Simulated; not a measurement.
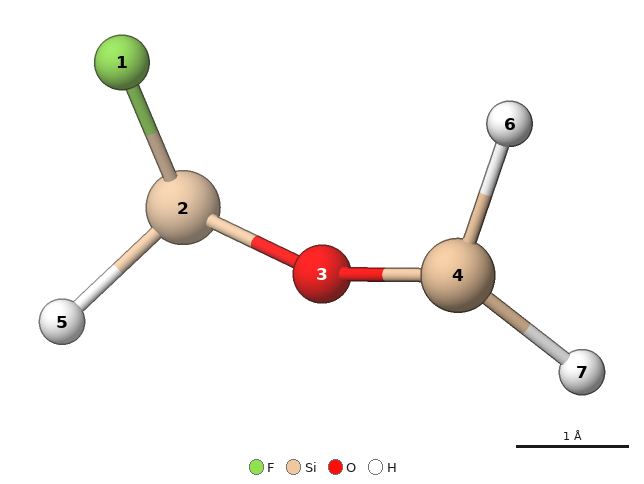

Atoms carry their numbers in the input. The computed structure is the end point of a PBE0-D4/def2-TZVP optimisation. No frequency run is at hand to confirm it as a minimum.

> How are the neighbours of atom 4 arranged?

Si4 has 3 neighbours (O3 at 1.61, H6 at 1.49, H7 at 1.49 Å); the arrangement is trigonal pyramidal.

> What is the geometry at Si2?

Si2 has 3 neighbours (F1 at 1.61, O3 at 1.65, H5 at 1.50 Å); the arrangement is trigonal pyramidal.

> What is the geometry at O3?

O3 has 2 neighbours (Si2 at 1.65, Si4 at 1.61 Å); the arrangement is bent.

> What is the dihedral angle F1–Si2–O3–Si4?

24° in size, that is syn (eclipsed).

The PBE0-D4/def2-TZVP run behind this (7 atoms in its input) took 29 s on 2 threads of Arm Neoverse V1. The host was shared, and the program was a development build.
